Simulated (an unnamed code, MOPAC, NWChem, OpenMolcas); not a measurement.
# How methods differ on CH3F3Si (methyltrifluorosilane)

CH3F3Si has 8 atoms, charge 0, and is taken as a singlet. As SMILES, `C[Si](F)(F)F`. The shape is that of a PBE0-D4/def2-TZVP optimisation.

```xyz
8

C    -0.8053   -0.1827    0.5240
Si    0.7028    0.1415   -0.4564
F     1.9734   -0.5472    0.1792
F     0.5694   -0.4030   -1.9324
F     1.0140    1.6860   -0.5578
H    -1.0022   -1.2552    0.5795
H    -0.6903    0.1999    1.5401
H    -1.6698    0.3037    0.0679
```

Each level gives the dipole moment (D). The values are calculated.

```csv
level,kind,program,value (D),CPU time
AM1,semi-empirical,MOPAC,1.77,–
HF/6-31G* (spherical functions),Hartree–Fock,unnamed code,2.47,3.1 s
SVWN5/6-31G* (spherical functions),LDA,OpenMolcas,2.33,–
BLYP/6-31G* (spherical functions),GGA,NWChem,2.20,–
TPSS/6-31G* (spherical functions),meta-GGA,NWChem,2.18,–
PBE0/6-31G* (spherical functions),global hybrid,NWChem,2.34,–
CAM-B3LYP/6-31G* (spherical functions),range-separated hybrid,NWChem,2.32,–
```

The values span 1.77 to 2.47 D. CPU times are rough (shared hosts).

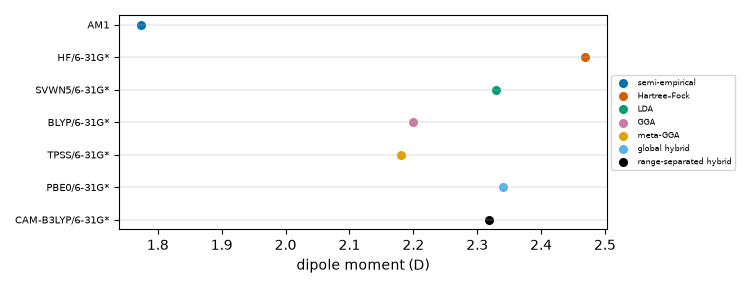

The values of the table, level by level.

Hardware for the timed runs behind this: one thread of various AMD EPYC, Arm Neoverse and Intel Xeon processors. The machines were shared, and the unnamed code was a development build.
